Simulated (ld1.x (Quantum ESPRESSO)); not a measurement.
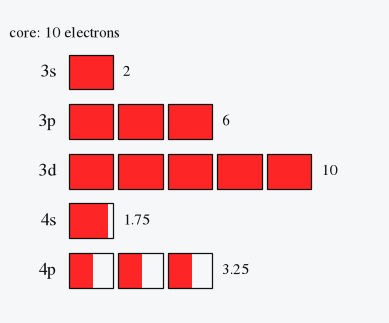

The valence shells of the reference configuration: a box for each of the 2l + 1 orbitals, shaded by the share of the shell that is filled, with the electron count at the right.

# Run report: As, pseudopotential generation (part 1 of 2)

- system: arsenic (As, Z = 33), core [Ne], reference valence 3s2 3p6 3d10 4s1.75 4p3.25, valence charge 23.
- method: RRKJ potential, LDA (PZ), scalar-relativistic, made with ld1.x (Quantum ESPRESSO) 7.5

## Input
```
 &input
   title='As', zed=33., rel=1, dft='PZ', iswitch=3,
   config='[Ar] 3d10 4s1.75 4p3.25',
   nld=3, rlderiv=1.05, eminld=-16.0, emaxld=5.0, deld=0.04
 /
 &inputp
   pseudotype=2, tm=.false., lloc=0,
   nlcc=.false.,
   file_pseudopw='As.UPF', file_wfcaegen='ae.wfc', file_wfcncgen='nc.wfc', file_beta='beta', file_chi='chi'
 /
3
3P  2  1   6.00   0.00  0.95  0.95  0.0
3D  3  2  10.00   0.00  0.70  0.70  0.0
3S  1  0   2.00   0.00  0.70  0.70  0.0
 &test
   configts(1)='3s2 3p6 3d10 4s1.75 4p3.25'
 /
```

## Input of the test run
```
 &input
   title='As', zed=33., rel=1, dft='PZ', iswitch=2,
   config='[Ar] 3d10 4s1.75 4p3.25'
 /
 &test
   file_pseudo='As.UPF', nconf=10,
   configts(1)='3s2 3p6 3d10 4s1.75 4p3.25',
   configts(2)='3s2 3p6 3d10 4s2 4p3',
   configts(3)='3s2 3p6 3d10 4s2 4p2',
   configts(4)='3s2 3p6 3d10 4s2 4p1',
   configts(5)='3s2 3p6 3d10 4s1 4p0',
   configts(6)='3s2 3p6 3d9 4s2 4p4',
   configts(7)='3s2 3p6 3d10 4s2 4p2.5',
   configts(8)='3s2 3p6 3d10 4s2 4p3.3',
   configts(9)='3s2 3p6 3d10 4s1.75 4p3.25', lsdts(9)=1,
   configts(10)='3s2 3p6 3d10 4s2 4p3', lsdts(10)=1
 /
```

Launched with:
```bash
ld1.x < As.in > As.out
```

## The program's output
```
     Program LD1 v.7.5
     --------------------------- All-electron run ----------------------------

     As
     scalar relativistic calculation

     atomic number is 33.00
     dft =PZ   lsd =0 sic =0 latt =0  beta=0.20 tr2=1.0E-14
     Exchange-correlation= PZ
                           (   1   1   0   0   0   0   0)
     mesh =1209 r(mesh) =  99.83237 a.u. xmin = -7.00 dx = 0.01250
     1 Ry =  13.60569312 eV, c = 137.03599908

     n l     nl                  e(Ry)          e(Ha)          e(eV)
     1 0     1S 1( 2.00)      -859.8775      -429.9388    -11699.2300
     2 0     2S 1( 2.00)      -109.1283       -54.5641     -1484.7658
     2 1     2P 1( 6.00)       -95.7983       -47.8991     -1303.4020
     3 0     3S 1( 2.00)       -13.9594        -6.9797      -189.9268
     3 1     3P 1( 6.00)        -9.8371        -4.9185      -133.8404
     3 2     3D 1(10.00)        -3.0363        -1.5182       -41.3110
     4 0     4S 1( 1.75)        -1.0974        -0.5487       -14.9315
     4 1     4P 1( 3.25)        -0.4050        -0.2025        -5.5109

     final scf error:  2.5E-15 reached in  30 iterations

     Etot =   -4515.328964 Ry,   -2257.664482 Ha,  -61434.180235 eV

     Ekin =    4600.599680 Ry,    2300.299840 Ha,   62594.347424 eV
     Encl =  -10889.211125 Ry,   -5444.605562 Ha, -148155.264914 eV
     Eh   =    1934.257086 Ry,     967.128543 Ha,   26316.908328 eV
     Exc  =    -160.974605 Ry,     -80.487302 Ha,   -2190.171073 eV

     normalization and overlap integrals

     s(1S/1S) =  1.000000  <r> =   0.0456  <r2> =    0.0028  r(max) =   0.0299
     s(2S/2S) =  1.000000  <r> =   0.2031  <r2> =    0.0486  r(max) =   0.1701
     s(2P/2P) =  1.000000  <r> =   0.1774  <r2> =    0.0385  r(max) =   0.1358
     s(3S/3S) =  1.000000  <r> =   0.5995  <r2> =    0.4144  r(max) =   0.5239
     s(3P/3P) =  1.000000  <r> =   0.6180  <r2> =    0.4491  r(max) =   0.5239
     s(3D/3D) =  1.000000  <r> =   0.6785  <r2> =    0.5828  r(max) =   0.4740
     s(4S/4S) =  1.000000  <r> =   1.9251  <r2> =    4.2754  r(max) =   1.5936
     s(4P/4P) =  1.000000  <r> =   2.5260  <r2> =    7.5741  r(max) =   1.9709

     ------------------------ End of All-electron run ------------------------

     --------------------- Generating NC pseudopotential ---------------------

      Generating local pot.: lloc=0, matching radius rcloc =   0.7000

      Wfc   3P  rcut= 0.955  Estimated cut-off energy=      200.21 Ry
      This function has    0 nodes for 0 < r <    0.955

      Wfc   3D  rcut= 0.707  Estimated cut-off energy=      465.33 Ry
      This function has    0 nodes for 0 < r <    0.707

     ------------------- End of pseudopotential generation -------------------

     --------------------------- All-electron run ----------------------------

     As
     scalar relativistic calculation

     atomic number is 33.00
     dft =PZ   lsd =0 sic =0 latt =0  beta=0.20 tr2=1.0E-14
     Exchange-correlation= PZ
                           (   1   1   0   0   0   0   0)
     mesh =1209 r(mesh) =  99.83237 a.u. xmin = -7.00 dx = 0.01250
     1 Ry =  13.60569312 eV, c = 137.03599908

     n l     nl                  e(Ry)          e(Ha)          e(eV)
     1 0     1S 1( 2.00)      -859.8775      -429.9388    -11699.2300
     2 0     2S 1( 2.00)      -109.1283       -54.5641     -1484.7658
     2 1     2P 1( 6.00)       -95.7983       -47.8991     -1303.4020
     3 0     3S 1( 2.00)       -13.9594        -6.9797      -189.9268
     3 1     3P 1( 6.00)        -9.8371        -4.9185      -133.8404
     3 2     3D 1(10.00)        -3.0363        -1.5182       -41.3110
     4 0     4S 1( 1.75)        -1.0974        -0.5487       -14.9315
     4 1     4P 1( 3.25)        -0.4050        -0.2025        -5.5109

     final scf error:  2.5E-15 reached in  30 iterations

     Etot =   -4515.328964 Ry,   -2257.664482 Ha,  -61434.180235 eV

     Ekin =    4600.599680 Ry,    2300.299840 Ha,   62594.347424 eV
     Encl =  -10889.211125 Ry,   -5444.605562 Ha, -148155.264914 eV
     Eh   =    1934.257086 Ry,     967.128543 Ha,   26316.908328 eV
     Exc  =    -160.974605 Ry,     -80.487302 Ha,   -2190.171073 eV

     normalization and overlap integrals

     s(1S/1S) =  1.000000  <r> =   0.0456  <r2> =    0.0028  r(max) =   0.0299
     s(2S/2S) =  1.000000  <r> =   0.2031  <r2> =    0.0486  r(max) =   0.1701
     s(2P/2P) =  1.000000  <r> =   0.1774  <r2> =    0.0385  r(max) =   0.1358
     s(3S/3S) =  1.000000  <r> =   0.5995  <r2> =    0.4144  r(max) =   0.5239
     s(3P/3P) =  1.000000  <r> =   0.6180  <r2> =    0.4491  r(max) =   0.5239
     s(3D/3D) =  1.000000  <r> =   0.6785  <r2> =    0.5828  r(max) =   0.4740
     s(4S/4S) =  1.000000  <r> =   1.9251  <r2> =    4.2754  r(max) =   1.5936
     s(4P/4P) =  1.000000  <r> =   2.5260  <r2> =    7.5741  r(max) =   1.9709

     ------------------------ End of All-electron run ------------------------

     Computing logarithmic derivative in   1.04840
     Computing logarithmic derivative in   1.04840
     Computing the partial wave expansion
       no projector for channel:   0
     R is outside the sphere for l=    1 j= 0.00
     R is outside the sphere for l=    2 j= 0.00

     ---------------------- Testing the pseudopotential ----------------------

     As
     scalar relativistic calculation

     atomic number is 33.00   valence charge is 23.00
     dft =PZ   lsd =0 sic =0 latt =0  beta=0.20 tr2=1.0E-14
     mesh =1209 r(mesh) =  99.83237 xmin = -7.00 dx = 0.01250

     n l     nl             e AE (Ry)        e PS (Ry)    De AE-PS (Ry)
     1 0     3S   1( 2.00)      -13.95936      -13.95967        0.00031
     2 1     3P   1( 6.00)       -9.83709       -9.83709        0.00000
     3 2     3D   1(10.00)       -3.03631       -3.03636        0.00005
     2 0     4S   1( 1.75)       -1.09745       -1.12672        0.02927  !
     3 1     4P   1( 3.25)       -0.40505       -0.40949        0.00444

     eps = 9.7E-15  iter = 15

     Etot =   -4515.328964 Ry,   -2257.664482 Ha,  -61434.180235 eV
     Etotps =  -661.058807 Ry,    -330.529404 Ha,   -8994.163269 eV

     Ekin =     415.992754 Ry,     207.996377 Ha,    5659.869751 eV
     Encl =   -1397.059912 Ry,    -698.529956 Ha,  -19007.968440 eV
     Ehrt =     557.092527 Ry,     278.546263 Ha,    7579.629963 eV
     Ecxc =     -52.232850 Ry,     -26.116425 Ha,    -710.664134 eV
     Epseu=    -184.851326 Ry,     -92.425663 Ha,   -2515.030409 eV

     ---------------------- End of pseudopotential test ----------------------
```

## Output of the test run (extracts)
```
     ---------------------- Testing the pseudopotential ----------------------

     As
     scalar relativistic calculation

     atomic number is 33.00   valence charge is 23.00
     dft =PZ   lsd =0 sic =0 latt =0  beta=0.20 tr2=1.0E-14
     mesh =1209 r(mesh) =  99.83237 xmin = -7.00 dx = 0.01250

     n l     nl             e AE (Ry)        e PS (Ry)    De AE-PS (Ry)
     1 0     3S   1( 2.00)      -13.95936      -13.95967        0.00031
     2 1     3P   1( 6.00)       -9.83709       -9.83709        0.00000
     3 2     3D   1(10.00)       -3.03631       -3.03636        0.00005
     2 0     4S   1( 1.75)       -1.09745       -1.12672        0.02927  !
     3 1     4P   1( 3.25)       -0.40505       -0.40949        0.00444

     eps = 2.9E-15  iter = 12

     Etot =   -4515.328964 Ry,   -2257.664482 Ha,  -61434.180235 eV
     Etotps =  -661.058804 Ry,    -330.529402 Ha,   -8994.163226 eV

     Ekin =     415.992760 Ry,     207.996380 Ha,    5659.869835 eV
     Encl =   -1397.059911 Ry,    -698.529955 Ha,  -19007.968419 eV
     Ehrt =     557.092525 Ry,     278.546263 Ha,    7579.629941 eV
     Ecxc =     -52.232850 Ry,     -26.116425 Ha,    -710.664134 eV
     Epseu=    -184.851329 Ry,     -92.425664 Ha,   -2515.030449 eV

     ---------------------- End of pseudopotential test ----------------------

     ---------------------- Testing the pseudopotential ----------------------

     As
     scalar relativistic calculation

     atomic number is 33.00   valence charge is 23.00
     dft =PZ   lsd =0 sic =0 latt =0  beta=0.20 tr2=1.0E-14
     mesh =1209 r(mesh) =  99.83237 xmin = -7.00 dx = 0.01250

     n l     nl             e AE (Ry)        e PS (Ry)    De AE-PS (Ry)
     1 0     3S   1( 2.00)      -13.92781      -13.92631       -0.00151
     2 1     3P   1( 6.00)       -9.80568       -9.80386       -0.00182
     3 2     3D   1(10.00)       -3.00561       -3.00389       -0.00172
     2 0     4S   1( 2.00)       -1.08063       -1.10907        0.02845  !
     3 1     4P   1( 3.00)       -0.39303       -0.39708        0.00405

     eps = 1.8E-15  iter = 12

     Etot =   -4515.501452 Ry,   -2257.750726 Ha,  -61436.527055 eV
     Etotps =  -661.237460 Ry,    -330.618730 Ha,   -8996.593959 eV
     dEtot_ae =      -0.172488 Ry
     dEtot_ps =      -0.178656 Ry,   Delta E=       0.006167 Ry

     Ekin =     415.723628 Ry,     207.861814 Ha,    5656.208100 eV
     Encl =   -1397.811726 Ry,    -698.905863 Ha,  -19018.197393 eV
     Ehrt =     557.764822 Ry,     278.882411 Ha,    7588.777003 eV
     Ecxc =     -52.263376 Ry,     -26.131688 Ha,    -711.079451 eV
     Epseu=    -184.650807 Ry,     -92.325404 Ha,   -2512.302218 eV

     ---------------------- End of pseudopotential test ----------------------

     ---------------------- Testing the pseudopotential ----------------------

     As
     scalar relativistic calculation

     atomic number is 33.00   valence charge is 23.00
     dft =PZ   lsd =0 sic =0 latt =0  beta=0.20 tr2=1.0E-14
     mesh =1209 r(mesh) =  99.83237 xmin = -7.00 dx = 0.01250

     n l     nl             e AE (Ry)        e PS (Ry)    De AE-PS (Ry)
     1 0     3S   1( 2.00)      -14.64862      -14.65100        0.00238
     2 1     3P   1( 6.00)      -10.52635      -10.52837        0.00201
     3 2     3D   1(10.00)       -3.72460       -3.72689        0.00229
     2 0     4S   1( 2.00)       -1.73510       -1.76871        0.03361  !
     3 1     4P   1( 2.00)       -0.99552       -1.00279        0.00728  !

     eps = 6.9E-15  iter = 18

     Etot =   -4514.816057 Ry,   -2257.408029 Ha,  -61427.201784 eV
     Etotps =  -660.546326 Ry,    -330.273163 Ha,   -8987.190607 eV
     dEtot_ae =       0.512907 Ry
     dEtot_ps =       0.512478 Ry,   Delta E=       0.000429 Ry

     Ekin =     415.259972 Ry,     207.629986 Ha,    5649.899747 eV
     Encl =   -1381.128559 Ry,    -690.564279 Ha,  -18791.211330 eV
     Ehrt =     541.752867 Ry,     270.876434 Ha,    7370.923262 eV
     Ecxc =     -51.734766 Ry,     -25.867383 Ha,    -703.887353 eV
     Epseu=    -184.695841 Ry,     -92.347920 Ha,   -2512.914933 eV

     ---------------------- End of pseudopotential test ----------------------

     ---------------------- Testing the pseudopotential ----------------------

     As
     scalar relativistic calculation

     atomic number is 33.00   valence charge is 23.00
     dft =PZ   lsd =0 sic =0 latt =0  beta=0.20 tr2=1.0E-14
     mesh =1209 r(mesh) =  99.83237 xmin = -7.00 dx = 0.01250

     n l     nl             e AE (Ry)        e PS (Ry)    De AE-PS (Ry)
     1 0     3S   1( 2.00)      -15.50316      -15.50969        0.00654  !
     2 1     3P   1( 6.00)      -11.38051      -11.38656        0.00605  !
     3 2     3D   1(10.00)       -4.57524       -4.58195        0.00671  !
     2 0     4S   1( 2.00)       -2.48256       -2.52220        0.03964  !
     3 1     4P   1( 1.00)       -1.68735       -1.69810        0.01075  !

     eps = 1.7E-15  iter = 20

     Etot =   -4513.481142 Ry,   -2256.740571 Ha,  -61409.039328 eV
     Etotps =  -659.202210 Ry,    -329.601105 Ha,   -8968.902973 eV
     dEtot_ae =       1.847823 Ry
     dEtot_ps =       1.856594 Ry,   Delta E=      -0.008772 Ry

     Ekin =     414.506230 Ry,     207.253115 Ha,    5639.644568 eV
     Encl =   -1361.354658 Ry,    -680.677329 Ha,  -18522.173714 eV
     Ehrt =     523.603056 Ry,     261.801528 Ha,    7123.982503 eV
     Ecxc =     -51.115380 Ry,     -25.557690 Ha,    -695.460172 eV
     Epseu=    -184.841458 Ry,     -92.420729 Ha,   -2514.896157 eV

     ---------------------- End of pseudopotential test ----------------------

     ---------------------- Testing the pseudopotential ----------------------

     As
     scalar relativistic calculation

     atomic number is 33.00   valence charge is 23.00
     dft =PZ   lsd =0 sic =0 latt =0  beta=0.20 tr2=1.0E-14
     mesh =1209 r(mesh) =  99.83237 xmin = -7.00 dx = 0.01250

     n l     nl             e AE (Ry)        e PS (Ry)    De AE-PS (Ry)
     1 0     3S   1( 2.00)      -17.63357      -17.66007        0.02649  !
     2 1     3P   1( 6.00)      -13.50832      -13.53387        0.02555  !
     3 2     3D   1(10.00)       -6.68642       -6.71377        0.02736  !
     2 0     4S   1( 1.00)       -4.22207       -4.28144        0.05938  !
     3 1     4P   1( 0.00)       -3.30341       -3.32557        0.02215  !

     eps = 8.1E-15  iter = 24

     Etot =   -4507.663458 Ry,   -2253.831729 Ha,  -61329.885714 eV
     Etotps =  -653.318557 Ry,    -326.659278 Ha,   -8888.851794 eV
     dEtot_ae =       7.665506 Ry
     dEtot_ps =       7.740248 Ry,   Delta E=      -0.074742 Ry

     Ekin =     413.575567 Ry,     206.787783 Ha,    5626.982246 eV
     Encl =   -1311.900024 Ry,    -655.950012 Ha,  -17849.309129 eV
     Ehrt =     481.218769 Ry,     240.609385 Ha,    6547.314903 eV
     Ecxc =     -49.620947 Ry,     -24.810474 Ha,    -675.127380 eV
     Epseu=    -186.591922 Ry,     -93.295961 Ha,   -2538.712434 eV

     ---------------------- End of pseudopotential test ----------------------

     ---------------------- Testing the pseudopotential ----------------------

     As
     scalar relativistic calculation

     atomic number is 33.00   valence charge is 23.00
     dft =PZ   lsd =0 sic =0 latt =0  beta=0.20 tr2=1.0E-14
     mesh =1209 r(mesh) =  99.83237 xmin = -7.00 dx = 0.01250

     n l     nl             e AE (Ry)        e PS (Ry)    De AE-PS (Ry)
     1 0     3S   1( 2.00)      -14.76417      -14.75533       -0.00884  !
     2 1     3P   1( 6.00)      -10.62526      -10.61536       -0.00990  !
     3 2     3D   1( 9.00)       -3.79180       -3.77560       -0.01620  !
     2 0     4S   1( 2.00)       -1.24504       -1.28022        0.03518  !
     3 1     4P   1( 4.00)       -0.48557       -0.49026        0.00470

     eps = 6.6E-15  iter = 20

     Etot =   -4512.546295 Ry,   -2256.273147 Ha,  -61396.320092 eV
     Etotps =  -658.294435 Ry,    -329.147217 Ha,   -8956.552067 eV
     dEtot_ae =       2.782669 Ry
     dEtot_ps =       2.764369 Ry,   Delta E=       0.018300 Ry

     Ekin =     404.241362 Ry,     202.120681 Ha,    5499.983916 eV
     Encl =   -1375.694951 Ry,    -687.847476 Ha,  -18717.283336 eV
     Ehrt =     542.852758 Ry,     271.426379 Ha,    7385.888034 eV
     Ecxc =     -51.072124 Ry,     -25.536062 Ha,    -694.871650 eV
     Epseu=    -178.621479 Ry,     -89.310740 Ha,   -2430.269030 eV

     ---------------------- End of pseudopotential test ----------------------

     ---------------------- Testing the pseudopotential ----------------------

     As
     scalar relativistic calculation

     atomic number is 33.00   valence charge is 23.00
     dft =PZ   lsd =0 sic =0 latt =0  beta=0.20 tr2=1.0E-14
     mesh =1209 r(mesh) =  99.83237 xmin = -7.00 dx = 0.01250

     n l     nl             e AE (Ry)        e PS (Ry)    De AE-PS (Ry)
     1 0     3S   1( 2.00)      -14.26921      -14.26961        0.00040
     2 1     3P   1( 6.00)      -10.14703      -10.14710        0.00007
     3 2     3D   1(10.00)       -3.34633       -3.34656        0.00023
     2 0     4S   1( 2.00)       -1.39404       -1.42494        0.03090  !
     3 1     4P   1( 2.50)       -0.68113       -0.68676        0.00562  !

     eps = 4.7E-15  iter = 15

     Etot =   -4515.234160 Ry,   -2257.617080 Ha,  -61432.890360 eV
     Etotps =  -660.967710 Ry,    -330.483855 Ha,   -8992.923821 eV
     dEtot_ae =       0.094804 Ry
     dEtot_ps =       0.091095 Ry,   Delta E=       0.003709 Ry

     Ekin =     415.528360 Ry,     207.764180 Ha,    5653.551349 eV
     Encl =   -1389.909289 Ry,    -694.954645 Ha,  -18910.679258 eV
     Ehrt =     550.089033 Ry,     275.044517 Ha,    7484.342578 eV
     Ecxc =     -52.013409 Ry,     -26.006704 Ha,    -707.678479 eV
     Epseu=    -184.662405 Ry,     -92.331202 Ha,   -2512.460011 eV

     ---------------------- End of pseudopotential test ----------------------

     ---------------------- Testing the pseudopotential ----------------------

     As
     scalar relativistic calculation

     atomic number is 33.00   valence charge is 23.00
     dft =PZ   lsd =0 sic =0 latt =0  beta=0.20 tr2=1.0E-14
     mesh =1209 r(mesh) =  99.83237 xmin = -7.00 dx = 0.01250

     n l     nl             e AE (Ry)        e PS (Ry)    De AE-PS (Ry)
     1 0     3S   1( 2.00)      -13.74440      -13.74180       -0.00261
     2 1     3P   1( 6.00)       -9.62227       -9.61936       -0.00291
     3 2     3D   1(10.00)       -2.82242       -2.81957       -0.00284
     2 0     4S   1( 2.00)       -0.90892       -0.93602        0.02711  !
     3 1     4P   1( 3.30)       -0.23542       -0.23856        0.00315

     eps = 9.3E-15  iter = 24

     Etot =   -4515.595388 Ry,   -2257.797694 Ha,  -61437.805118 eV
     Etotps =  -661.332483 Ry,    -330.666242 Ha,   -8997.886821 eV
     dEtot_ae =      -0.266424 Ry
     dEtot_ps =      -0.273679 Ry,   Delta E=       0.007255 Ry

     Ekin =     415.804825 Ry,     207.902413 Ha,    5657.312855 eV
     Encl =   -1402.058439 Ry,    -701.029220 Ha,  -19075.976862 eV
     Ehrt =     561.969305 Ry,     280.984652 Ha,    7645.981908 eV
     Ecxc =     -52.395946 Ry,     -26.197973 Ha,    -712.883167 eV
     Epseu=    -184.652228 Ry,     -92.326114 Ha,   -2512.321554 eV

     ---------------------- End of pseudopotential test ----------------------
```

(Continued in part 2.) Outcome of the run: generated; the pseudo-atom misses its reference levels by up to 0.40 eV (4s, which has no pseudo-wave of its own).

The run behind this took 1.9 s of wall time on one thread (processor not recorded).
